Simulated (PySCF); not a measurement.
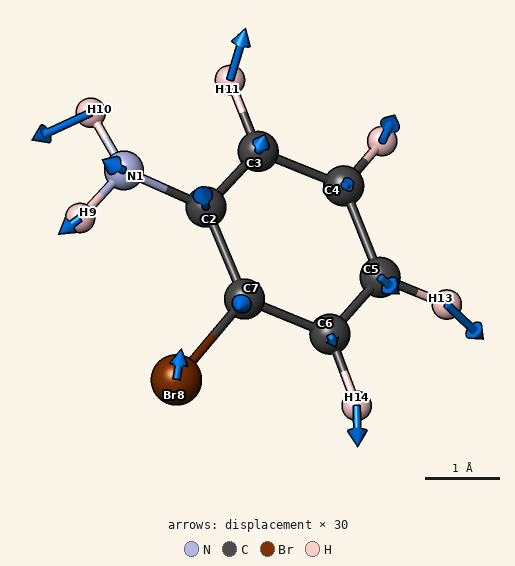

This is a relaxation of C₆H₆BrN. The starting structure is drawn; blue arrows show the displacements, magnified 30 times. The two geometries are superimposed by the best rigid fit.

A ball-and-stick model, seen at a tilt.

The start comes from GFN2-xTB.

These are results of PBE0-D3(BJ)/def2-SVP geometry optimisation, gas phase in PySCF, not measurements. 

Q: Which element moves most?

A: Hydrogen: up to 0.033 Å, against 0.020 Å for carbon.

Q: Describe the change and its energy.

A: Over 6 geometry steps the energy falls by 0.78 kcal/mol. The largest force component goes from 0.69 to 0.014 eV/Å. The atom that moves furthest after the best rigid fit is an H atom (0.033 Å). By element the largest moves are H 0.033 Å, C 0.020 Å, Br 0.015 Å, N 0.015 Å. Near-neighbour distances that change, for instance: Br–C 1.918 → 1.895 Å, C–H 1.078 → 1.091 Å, C–C 1.398 → 1.410 Å, C–C 1.380 → 1.391 Å. The run took of the order of 70 core-seconds on a shared host.
